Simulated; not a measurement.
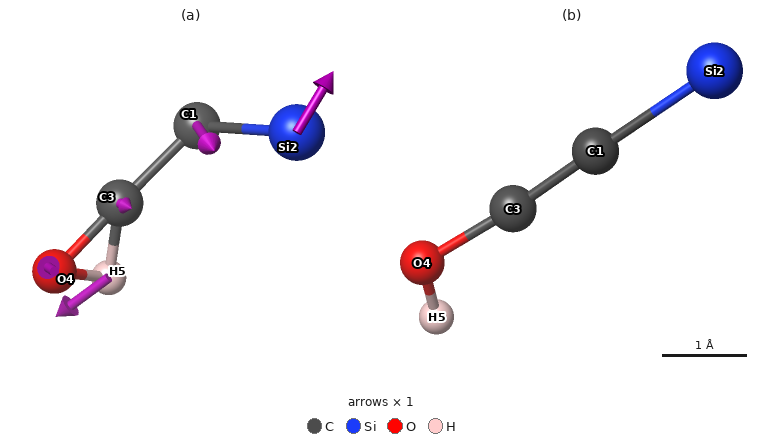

The structure of C₂HOSi (multiplicity 2) before (left) and after (right) a relaxation, at one scale. The purple arrows give the displacements, at their true length.

The picture is a ball-and-stick view, seen from a free direction.



All numbers below come from UKS PBE-D4/def2-SVP. (force threshold 0.03 eV/Å; at most 250 steps)

### What changed between the two?

Si2 moves most after the best rigid fit: 0.87 Å. Largest moves by element: Si 0.87 Å, H 0.86 Å, C 0.83 Å, O 0.46 Å. Some distances before and after: C3–H5 1.060 → 1.884 Å, Si2–C3 2.548 → 3.046 Å, C3–O4 1.154 → 1.294 Å, C1–C3 1.324 → 1.257 Å. Bonds break, among them: C3–H5 (1.06 → 1.88 Å). Bond angles that change, for instance: Si2–C1–C3 106.7° → 178.9°, C3–O4–H5 57.6° → 110.8°, C1–C3–O4 177.5° → 174.4°. Over 10 geometry steps the energy falls by 381.2 kJ/mol. The largest force component goes from 11 to 0.025 eV/Å.

The run behind this (5 atoms in its input) took 17 s (wall time) on 2 threads of Intel Xeon 6975P-C. Command: `dft run in.yaml --threads 2 --pin off --events-out ev --progress --plain --max-ram 4352MiB`. The host was shared, and the program was a development build.
